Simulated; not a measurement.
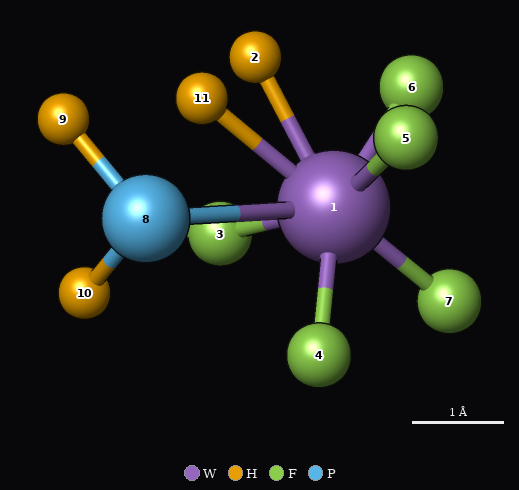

Fig. 1: The starting structure (ball-and-stick view, seen at a tilt; atoms are numbered from 1 in the order of the input). Sticks mark near contacts. Bond lengths as drawn: F–W 1.84 to 1.89 Å, H–P 1.44 to 1.45 Å, H–W 1.88 to 1.96 Å and P–W 2.69 Å.

**Molecular dynamics of WPH4F5 (part 1 of 4)**

- system: WPH4F5
- method: RKS LDA/def2-SVP

It belongs to a series of runs on one base structure; here: dynamics from the highest image of the converged band. Figures and captions count atoms from 1; the log counts them from 0 in places.

Input:
```yaml
crystal:
  periodic: [false, false, false]
  atoms:
    - { symbol: W, position_ang: [0.139395, 0.195781, -0.125477] }
    - { symbol: H, position_ang: [0.839687, -0.529532, 1.458868] }
    - { symbol: F, position_ang: [1.853303, -0.206907, -0.664074] }
    - { symbol: F, position_ang: [-0.021544, 1.908177, -0.916586] }
    - { symbol: F, position_ang: [-1.255121, 0.573636, 1.012149] }
    - { symbol: F, position_ang: [-0.268083, -1.629632, 0.159936] }
    - { symbol: F, position_ang: [-0.60208, -0.210242, -1.768449] }
    - { symbol: P, position_ang: [1.297843, 2.186387, 1.262245] }
    - { symbol: H, position_ang: [2.171736, 1.627121, 2.281973] }
    - { symbol: H, position_ang: [2.370696, 2.170846, 0.300157] }
    - { symbol: H, position_ang: [1.181268, 0.304165, 1.528257] }
basis:
  gaussian: { orbitals: def2-SVP }
hamiltonian:
  xc: lda
md:
  timestep: 0.5
  n_steps: 200
  ensemble: nve
  temperature: 300.0
  initial_velocities: maxwell_boltzmann
  seed: 9085
```

Run as:
```bash
dft run input.yaml --threads 4 --pin off --max-ram 5120MiB --backend cpu --events-out ev --progress --plain --runs-dir out
```

Output:
```
Engine: dft, aarch64-unknown-linux-gnu
Functional definition: SPW92
  exchange = slater_x
  correlation = pw_c
1486 factors; their error is unknown
mean field evaluation 1: about -24622.0050 eV, gradient 7.4e1 eV
mean field evaluation 2: about -24443.9897 eV, gradient 3.0e2 eV
mean field evaluation 4: about -24630.8060 eV, gradient 2.4e1 eV
mean field evaluation 8: about -24631.7739 eV, gradient 1.0e0 eV
mean field evaluation 16: about -24631.6980 eV, gradient 1.9e-2 eV
mean field -24631.69801753 eV, -905.1982061796 hartree, gradient 6.0e-5 eV, S^2 0.000000; 0 other end points of the search recorded, 0 dependent functions left out
the calculation of the forces begins
reference -24631.69808247 eV, -905.1982085660 hartree; 39, 39 occupied and 101, 101 virtual orbitals, 1486 factors
md step     0: t =     0.00 fs  T =   300.0 K  F+E_penalty+E_count = -24631.69801753 eV  E_kin = 0.349002 eV  conserved = -24631.34901553 eV  (35 SCF iters)
these checks for a lower state are left out or cut short: starts, cluster_reference, orbital_swaps, neighbouring_geometries, increment
1486 factors; their error is unknown
mean field -24631.69676876 eV, -905.1981602882 hartree, gradient 2.1e-5 eV, S^2 0.000000; 0 other end points of the search recorded, 0 dependent functions left out
the calculation of the forces begins
reference -24631.69683371 eV, -905.1981626749 hartree; 39, 39 occupied and 101, 101 virtual orbitals, 1486 factors
md step     1: t =     0.50 fs  T =   298.9 K  F+E_penalty+E_count = -24631.69676876 eV  E_kin = 0.347760 eV  conserved = -24631.34900860 eV  (34 SCF iters)
[... from here on the SCF iterations and repeated set-up lines of each step are left out, up to the last step ...]
md step     2: t =     1.00 fs  T =   295.9 K  F+E_penalty+E_count = -24631.69327752 eV  E_kin = 0.344285 eV  conserved = -24631.34899290 eV  (34 SCF iters)
md step     3: t =     1.50 fs  T =   291.2 K  F+E_penalty+E_count = -24631.68778115 eV  E_kin = 0.338810 eV  conserved = -24631.34897093 eV  (34 SCF iters)
md step     4: t =     2.00 fs  T =   285.1 K  F+E_penalty+E_count = -24631.68061715 eV  E_kin = 0.331671 eV  conserved = -24631.34894586 eV  (34 SCF iters)
md step     5: t =     2.50 fs  T =   277.9 K  F+E_penalty+E_count = -24631.67217339 eV  E_kin = 0.323252 eV  conserved = -24631.34892128 eV  (35 SCF iters)
md step     6: t =     3.00 fs  T =   269.9 K  F+E_penalty+E_count = -24631.66283141 eV  E_kin = 0.313931 eV  conserved = -24631.34890056 eV  (34 SCF iters)
md step     7: t =     3.50 fs  T =   261.3 K  F+E_penalty+E_count = -24631.65291490 eV  E_kin = 0.304029 eV  conserved = -24631.34888591 eV  (35 SCF iters)
md step     8: t =     4.00 fs  T =   252.5 K  F+E_penalty+E_count = -24631.64265531 eV  E_kin = 0.293777 eV  conserved = -24631.34887791 eV  (35 SCF iters)
md step     9: t =     4.50 fs  T =   243.5 K  F+E_penalty+E_count = -24631.63218167 eV  E_kin = 0.283306 eV  conserved = -24631.34887558 eV  (35 SCF iters)
md step    10: t =     5.00 fs  T =   234.4 K  F+E_penalty+E_count = -24631.62153565 eV  E_kin = 0.272659 eV  conserved = -24631.34887692 eV  (35 SCF iters)
md step    11: t =     5.50 fs  T =   225.1 K  F+E_penalty+E_count = -24631.61070516 eV  E_kin = 0.261827 eV  conserved = -24631.34887864 eV  (35 SCF iters)
md step    12: t =     6.00 fs  T =   215.6 K  F+E_penalty+E_count = -24631.59966975 eV  E_kin = 0.250792 eV  conserved = -24631.34887815 eV  (35 SCF iters)
md step    13: t =     6.50 fs  T =   205.9 K  F+E_penalty+E_count = -24631.58844273 eV  E_kin = 0.239569 eV  conserved = -24631.34887387 eV  (35 SCF iters)
md step    14: t =     7.00 fs  T =   196.2 K  F+E_penalty+E_count = -24631.57710066 eV  E_kin = 0.228236 eV  conserved = -24631.34886438 eV  (36 SCF iters)
md step    15: t =     7.50 fs  T =   186.5 K  F+E_penalty+E_count = -24631.56579796 eV  E_kin = 0.216948 eV  conserved = -24631.34885033 eV  (36 SCF iters)
md step    16: t =     8.00 fs  T =   177.0 K  F+E_penalty+E_count = -24631.55475909 eV  E_kin = 0.205926 eV  conserved = -24631.34883333 eV  (35 SCF iters)
md step    17: t =     8.50 fs  T =   168.0 K  F+E_penalty+E_count = -24631.54425440 eV  E_kin = 0.195439 eV  conserved = -24631.34881545 eV  (35 SCF iters)
md step    18: t =     9.00 fs  T =   159.7 K  F+E_penalty+E_count = -24631.53456549 eV  E_kin = 0.185766 eV  conserved = -24631.34879969 eV  (35 SCF iters)
md step    19: t =     9.50 fs  T =   152.3 K  F+E_penalty+E_count = -24631.52594344 eV  E_kin = 0.177156 eV  conserved = -24631.34878779 eV  (35 SCF iters)
md step    20: t =    10.00 fs  T =   146.0 K  F+E_penalty+E_count = -24631.51857429 eV  E_kin = 0.169792 eV  conserved = -24631.34878201 eV  (35 SCF iters)
md step    21: t =    10.50 fs  T =   140.8 K  F+E_penalty+E_count = -24631.51255008 eV  E_kin = 0.163767 eV  conserved = -24631.34878301 eV  (35 SCF iters)
md step    22: t =    11.00 fs  T =   136.7 K  F+E_penalty+E_count = -24631.50785676 eV  E_kin = 0.159066 eV  conserved = -24631.34879052 eV  (35 SCF iters)
md step    23: t =    11.50 fs  T =   133.7 K  F+E_penalty+E_count = -24631.50437713 eV  E_kin = 0.155574 eV  conserved = -24631.34880344 eV  (35 SCF iters)
md step    24: t =    12.00 fs  T =   131.6 K  F+E_penalty+E_count = -24631.50190872 eV  E_kin = 0.153089 eV  conserved = -24631.34881986 eV  (35 SCF iters)
md step    25: t =    12.50 fs  T =   130.1 K  F+E_penalty+E_count = -24631.50019400 eV  E_kin = 0.151357 eV  conserved = -24631.34883745 eV  (35 SCF iters)
md step    26: t =    13.00 fs  T =   129.0 K  F+E_penalty+E_count = -24631.49895771 eV  E_kin = 0.150104 eV  conserved = -24631.34885346 eV  (35 SCF iters)
md step    27: t =    13.50 fs  T =   128.2 K  F+E_penalty+E_count = -24631.49794820 eV  E_kin = 0.149082 eV  conserved = -24631.34886618 eV  (35 SCF iters)
md step    28: t =    14.00 fs  T =   127.3 K  F+E_penalty+E_count = -24631.49697142 eV  E_kin = 0.148099 eV  conserved = -24631.34887269 eV  (35 SCF iters)
md step    29: t =    14.50 fs  T =   126.4 K  F+E_penalty+E_count = -24631.49592282 eV  E_kin = 0.147049 eV  conserved = -24631.34887342 eV  (35 SCF iters)
md step    30: t =    15.00 fs  T =   125.4 K  F+E_penalty+E_count = -24631.49479677 eV  E_kin = 0.145928 eV  conserved = -24631.34886849 eV  (35 SCF iters)
md step    31: t =    15.50 fs  T =   124.5 K  F+E_penalty+E_count = -24631.49368238 eV  E_kin = 0.144824 eV  conserved = -24631.34885864 eV  (35 SCF iters)
md step    32: t =    16.00 fs  T =   123.7 K  F+E_penalty+E_count = -24631.49274131 eV  E_kin = 0.143895 eV  conserved = -24631.34884664 eV  (35 SCF iters)
md step    33: t =    16.50 fs  T =   123.2 K  F+E_penalty+E_count = -24631.49216687 eV  E_kin = 0.143331 eV  conserved = -24631.34883561 eV  (35 SCF iters)
md step    34: t =    17.00 fs  T =   123.2 K  F+E_penalty+E_count = -24631.49213589 eV  E_kin = 0.143307 eV  conserved = -24631.34882848 eV  (35 SCF iters)
md step    35: t =    17.50 fs  T =   123.7 K  F+E_penalty+E_count = -24631.49276266 eV  E_kin = 0.143935 eV  conserved = -24631.34882738 eV  (35 SCF iters)
md step    36: t =    18.00 fs  T =   124.8 K  F+E_penalty+E_count = -24631.49406614 eV  E_kin = 0.145233 eV  conserved = -24631.34883316 eV  (35 SCF iters)
md step    37: t =    18.50 fs  T =   126.5 K  F+E_penalty+E_count = -24631.49595804 eV  E_kin = 0.147114 eV  conserved = -24631.34884454 eV  (34 SCF iters)
md step    38: t =    19.00 fs  T =   128.4 K  F+E_penalty+E_count = -24631.49825781 eV  E_kin = 0.149398 eV  conserved = -24631.34885998 eV  (35 SCF iters)
md step    39: t =    19.50 fs  T =   130.5 K  F+E_penalty+E_count = -24631.50072467 eV  E_kin = 0.151848 eV  conserved = -24631.34887623 eV  (35 SCF iters)
md step    40: t =    20.00 fs  T =   132.6 K  F+E_penalty+E_count = -24631.50310431 eV  E_kin = 0.154214 eV  conserved = -24631.34888997 eV  (34 SCF iters)
md step    41: t =    20.50 fs  T =   134.3 K  F+E_penalty+E_count = -24631.50517619 eV  E_kin = 0.156276 eV  conserved = -24631.34889978 eV  (36 SCF iters)
md step    42: t =    21.00 fs  T =   135.7 K  F+E_penalty+E_count = -24631.50678679 eV  E_kin = 0.157883 eV  conserved = -24631.34890404 eV  (35 SCF iters)
md step    43: t =    21.50 fs  T =   136.6 K  F+E_penalty+E_count = -24631.50787016 eV  E_kin = 0.158967 eV  conserved = -24631.34890278 eV  (35 SCF iters)
md step    44: t =    22.00 fs  T =   137.1 K  F+E_penalty+E_count = -24631.50844755 eV  E_kin = 0.159550 eV  conserved = -24631.34889710 eV  (35 SCF iters)
md step    45: t =    22.50 fs  T =   137.3 K  F+E_penalty+E_count = -24631.50861083 eV  E_kin = 0.159722 eV  conserved = -24631.34888871 eV  (35 SCF iters)
md step    46: t =    23.00 fs  T =   137.2 K  F+E_penalty+E_count = -24631.50849482 eV  E_kin = 0.159615 eV  conserved = -24631.34887967 eV  (35 SCF iters)
md step    47: t =    23.50 fs  T =   137.0 K  F+E_penalty+E_count = -24631.50824476 eV  E_kin = 0.159373 eV  conserved = -24631.34887218 eV  (35 SCF iters)
md step    48: t =    24.00 fs  T =   136.8 K  F+E_penalty+E_count = -24631.50798358 eV  E_kin = 0.159116 eV  conserved = -24631.34886758 eV  (35 SCF iters)
md step    49: t =    24.50 fs  T =   136.6 K  F+E_penalty+E_count = -24631.50778638 eV  E_kin = 0.158919 eV  conserved = -24631.34886704 eV  (35 SCF iters)
md step    50: t =    25.00 fs  T =   136.5 K  F+E_penalty+E_count = -24631.50766180 eV  E_kin = 0.158791 eV  conserved = -24631.34887069 eV  (35 SCF iters)
md step    51: t =    25.50 fs  T =   136.4 K  F+E_penalty+E_count = -24631.50754571 eV  E_kin = 0.158667 eV  conserved = -24631.34887887 eV  (35 SCF iters)
md step    52: t =    26.00 fs  T =   136.2 K  F+E_penalty+E_count = -24631.50730354 eV  E_kin = 0.158412 eV  conserved = -24631.34889120 eV  (35 SCF iters)
md step    53: t =    26.50 fs  T =   135.7 K  F+E_penalty+E_count = -24631.50674248 eV  E_kin = 0.157838 eV  conserved = -24631.34890491 eV  (35 SCF iters)
md step    54: t =    27.00 fs  T =   134.7 K  F+E_penalty+E_count = -24631.50563875 eV  E_kin = 0.156720 eV  conserved = -24631.34891916 eV  (35 SCF iters)
md step    55: t =    27.50 fs  T =   133.1 K  F+E_penalty+E_count = -24631.50376352 eV  E_kin = 0.154832 eV  conserved = -24631.34893120 eV  (35 SCF iters)
md step    56: t =    28.00 fs  T =   130.6 K  F+E_penalty+E_count = -24631.50091942 eV  E_kin = 0.151980 eV  conserved = -24631.34893936 eV  (35 SCF iters)
md step    57: t =    28.50 fs  T =   127.2 K  F+E_penalty+E_count = -24631.49697140 eV  E_kin = 0.148030 eV  conserved = -24631.34894154 eV  (35 SCF iters)
md step    58: t =    29.00 fs  T =   122.9 K  F+E_penalty+E_count = -24631.49187474 eV  E_kin = 0.142938 eV  conserved = -24631.34893693 eV  (35 SCF iters)
md step    59: t =    29.50 fs  T =   117.6 K  F+E_penalty+E_count = -24631.48568932 eV  E_kin = 0.136764 eV  conserved = -24631.34892577 eV  (35 SCF iters)
md step    60: t =    30.00 fs  T =   111.5 K  F+E_penalty+E_count = -24631.47857879 eV  E_kin = 0.129670 eV  conserved = -24631.34890911 eV  (35 SCF iters)
md step    61: t =    30.50 fs  T =   104.8 K  F+E_penalty+E_count = -24631.47079335 eV  E_kin = 0.121904 eV  conserved = -24631.34888919 eV  (35 SCF iters)
md step    62: t =    31.00 fs  T =    97.8 K  F+E_penalty+E_count = -24631.46263683 eV  E_kin = 0.113768 eV  conserved = -24631.34886853 eV  (37 SCF iters)
md step    63: t =    31.50 fs  T =    90.8 K  F+E_penalty+E_count = -24631.45442621 eV  E_kin = 0.105576 eV  conserved = -24631.34885019 eV  (34 SCF iters)
md step    64: t =    32.00 fs  T =    83.9 K  F+E_penalty+E_count = -24631.44644827 eV  E_kin = 0.097613 eV  conserved = -24631.34883528 eV  (35 SCF iters)
md step    65: t =    32.50 fs  T =    77.5 K  F+E_penalty+E_count = -24631.43893010 eV  E_kin = 0.090104 eV  conserved = -24631.34882571 eV  (35 SCF iters)
md step    66: t =    33.00 fs  T =    71.5 K  F+E_penalty+E_count = -24631.43201926 eV  E_kin = 0.083198 eV  conserved = -24631.34882112 eV  (34 SCF iters)
md step    67: t =    33.50 fs  T =    66.2 K  F+E_penalty+E_count = -24631.42578672 eV  E_kin = 0.076966 eV  conserved = -24631.34882030 eV  (35 SCF iters)
md step    68: t =    34.00 fs  T =    61.4 K  F+E_penalty+E_count = -24631.42024504 eV  E_kin = 0.071424 eV  conserved = -24631.34882135 eV  (35 SCF iters)
md step    69: t =    34.50 fs  T =    57.2 K  F+E_penalty+E_count = -24631.41537775 eV  E_kin = 0.066556 eV  conserved = -24631.34882216 eV  (35 SCF iters)
md step    70: t =    35.00 fs  T =    53.6 K  F+E_penalty+E_count = -24631.41117203 eV  E_kin = 0.062351 eV  conserved = -24631.34882096 eV  (35 SCF iters)
md step    71: t =    35.50 fs  T =    50.6 K  F+E_penalty+E_count = -24631.40764662 eV  E_kin = 0.058830 eV  conserved = -24631.34881655 eV  (35 SCF iters)
md step    72: t =    36.00 fs  T =    48.2 K  F+E_penalty+E_count = -24631.40486971 eV  E_kin = 0.056061 eV  conserved = -24631.34880891 eV  (35 SCF iters)
md step    73: t =    36.50 fs  T =    46.6 K  F+E_penalty+E_count = -24631.40296167 eV  E_kin = 0.054163 eV  conserved = -24631.34879836 eV  (34 SCF iters)
md step    74: t =    37.00 fs  T =    45.8 K  F+E_penalty+E_count = -24631.40208590 eV  E_kin = 0.053299 eV  conserved = -24631.34878672 eV  (34 SCF iters)
md step    75: t =    37.50 fs  T =    46.1 K  F+E_penalty+E_count = -24631.40242547 eV  E_kin = 0.053650 eV  conserved = -24631.34877573 eV  (35 SCF iters)
md step    76: t =    38.00 fs  T =    47.6 K  F+E_penalty+E_count = -24631.40415451 eV  E_kin = 0.055387 eV  conserved = -24631.34876731 eV  (35 SCF iters)
md step    77: t =    38.50 fs  T =    50.4 K  F+E_penalty+E_count = -24631.40740699 eV  E_kin = 0.058644 eV  conserved = -24631.34876310 eV  (35 SCF iters)
md step    78: t =    39.00 fs  T =    54.6 K  F+E_penalty+E_count = -24631.41224940 eV  E_kin = 0.063485 eV  conserved = -24631.34876438 eV  (35 SCF iters)
md step    79: t =    39.50 fs  T =    60.1 K  F+E_penalty+E_count = -24631.41866104 eV  E_kin = 0.069890 eV  conserved = -24631.34877147 eV  (35 SCF iters)
md step    80: t =    40.00 fs  T =    66.8 K  F+E_penalty+E_count = -24631.42652701 eV  E_kin = 0.077743 eV  conserved = -24631.34878431 eV  (35 SCF iters)
md step    81: t =    40.50 fs  T =    74.6 K  F+E_penalty+E_count = -24631.43564286 eV  E_kin = 0.086841 eV  conserved = -24631.34880159 eV  (35 SCF iters)
md step    82: t =    41.00 fs  T =    83.3 K  F+E_penalty+E_count = -24631.44573389 eV  E_kin = 0.096912 eV  conserved = -24631.34882145 eV  (35 SCF iters)
md step    83: t =    41.50 fs  T =    92.5 K  F+E_penalty+E_count = -24631.45648439 eV  E_kin = 0.107643 eV  conserved = -24631.34884158 eV  (35 SCF iters)
md step    84: t =    42.00 fs  T =   102.0 K  F+E_penalty+E_count = -24631.46757403 eV  E_kin = 0.118714 eV  conserved = -24631.34885985 eV  (37 SCF iters)
md step    85: t =    42.50 fs  T =   111.6 K  F+E_penalty+E_count = -24631.47871375 eV  E_kin = 0.129840 eV  conserved = -24631.34887424 eV  (35 SCF iters)
md step    86: t =    43.00 fs  T =   121.0 K  F+E_penalty+E_count = -24631.48967649 eV  E_kin = 0.140793 eV  conserved = -24631.34888357 eV  (35 SCF iters)
md step    87: t =    43.50 fs  T =   130.2 K  F+E_penalty+E_count = -24631.50031494 eV  E_kin = 0.151427 eV  conserved = -24631.34888781 eV  (35 SCF iters)
md step    88: t =    44.00 fs  T =   139.0 K  F+E_penalty+E_count = -24631.51056244 eV  E_kin = 0.161674 eV  conserved = -24631.34888795 eV  (35 SCF iters)
md step    89: t =    44.50 fs  T =   147.4 K  F+E_penalty+E_count = -24631.52041662 eV  E_kin = 0.171531 eV  conserved = -24631.34888578 eV  (35 SCF iters)
md step    90: t =    45.00 fs  T =   155.6 K  F+E_penalty+E_count = -24631.52990973 eV  E_kin = 0.181026 eV  conserved = -24631.34888375 eV  (35 SCF iters)
md step    91: t =    45.50 fs  T =   163.5 K  F+E_penalty+E_count = -24631.53907178 eV  E_kin = 0.190188 eV  conserved = -24631.34888401 eV  (35 SCF iters)
md step    92: t =    46.00 fs  T =   171.1 K  F+E_penalty+E_count = -24631.54789745 eV  E_kin = 0.199009 eV  conserved = -24631.34888804 eV  (35 SCF iters)
md step    93: t =    46.50 fs  T =   178.3 K  F+E_penalty+E_count = -24631.55632420 eV  E_kin = 0.207428 eV  conserved = -24631.34889591 eV  (35 SCF iters)
md step    94: t =    47.00 fs  T =   185.1 K  F+E_penalty+E_count = -24631.56422903 eV  E_kin = 0.215322 eV  conserved = -24631.34890675 eV  (34 SCF iters)
md step    95: t =    47.50 fs  T =   191.3 K  F+E_penalty+E_count = -24631.57144273 eV  E_kin = 0.222524 eV  conserved = -24631.34891875 eV  (34 SCF iters)
md step    96: t =    48.00 fs  T =   196.7 K  F+E_penalty+E_count = -24631.57777875 eV  E_kin = 0.228849 eV  conserved = -24631.34892998 eV  (35 SCF iters)
md step    97: t =    48.50 fs  T =   201.3 K  F+E_penalty+E_count = -24631.58306682 eV  E_kin = 0.234129 eV  conserved = -24631.34893780 eV  (34 SCF iters)
md step    98: t =    49.00 fs  T =   204.8 K  F+E_penalty+E_count = -24631.58718699 eV  E_kin = 0.238246 eV  conserved = -24631.34894120 eV  (35 SCF iters)
md step    99: t =    49.50 fs  T =   207.3 K  F+E_penalty+E_count = -24631.59009053 eV  E_kin = 0.241151 eV  conserved = -24631.34893948 eV  (35 SCF iters)
md step   100: t =    50.00 fs  T =   208.8 K  F+E_penalty+E_count = -24631.59180945 eV  E_kin = 0.242876 eV  conserved = -24631.34893296 eV  (34 SCF iters)
md step   101: t =    50.50 fs  T =   209.3 K  F+E_penalty+E_count = -24631.59245118 eV  E_kin = 0.243529 eV  conserved = -24631.34892236 eV  (35 SCF iters)
md step   102: t =    51.00 fs  T =   209.1 K  F+E_penalty+E_count = -24631.59218394 eV  E_kin = 0.243274 eV  conserved = -24631.34890982 eV  (35 SCF iters)
md step   103: t =    51.50 fs  T =   208.3 K  F+E_penalty+E_count = -24631.59121145 eV  E_kin = 0.242315 eV  conserved = -24631.34889609 eV  (34 SCF iters)
md step   104: t =    52.00 fs  T =   207.0 K  F+E_penalty+E_count = -24631.58975093 eV  E_kin = 0.240868 eV  conserved = -24631.34888341 eV  (34 SCF iters)
md step   105: t =    52.50 fs  T =   205.6 K  F+E_penalty+E_count = -24631.58800662 eV  E_kin = 0.239134 eV  conserved = -24631.34887267 eV  (35 SCF iters)
md step   106: t =    53.00 fs  T =   204.0 K  F+E_penalty+E_count = -24631.58615099 eV  E_kin = 0.237286 eV  conserved = -24631.34886479 eV  (34 SCF iters)
```

Run time: the LDA/def2-SVP dynamics run behind this (11 atoms in its input) took 4.4 min on 4 threads of Arm Neoverse V2, with a peak memory of 0.2 GiB. The host was shared with other jobs. The program was a development build.
